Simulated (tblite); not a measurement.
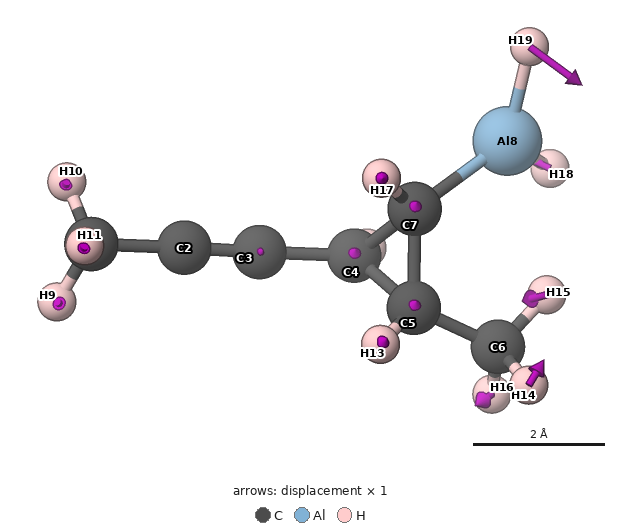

A relaxation of C$_{7}$H$_{11}$Al. The starting structure is drawn; purple arrows show the displacements, at their true length. The two geometries are superimposed by the best rigid fit.

A ball-and-stick model, seen at a tilt.

Theory: tblite 0.8.0, GFN2-xTB geometry optimisation, gas phase. 

What happened in the run?

The energy falls by 0.401 eV in 118 geometry steps. An H atom moves most after the best rigid fit: 1.01 Å. By element the largest moves are H 1.01 Å, C 0.21 Å, Al 0.02 Å. Near-neighbour distances that change, for instance: C–C 1.492 → 1.426 Å, Al–H 1.594 → 1.547 Å, C–H 1.127 → 1.090 Å, C–C 1.477 → 1.447 Å. Bond angles that change, for instance: Al–C–H 117.4° → 127.8°, C–Al–H 117.3° → 125.2°, C–C–H 121.5° → 115.7°. Among other motions, torsion angles change about Al–C by about 35°, C–C by about 25°. The run took 0.98 s on 1 thread of Arm Neoverse V1, on a shared host.
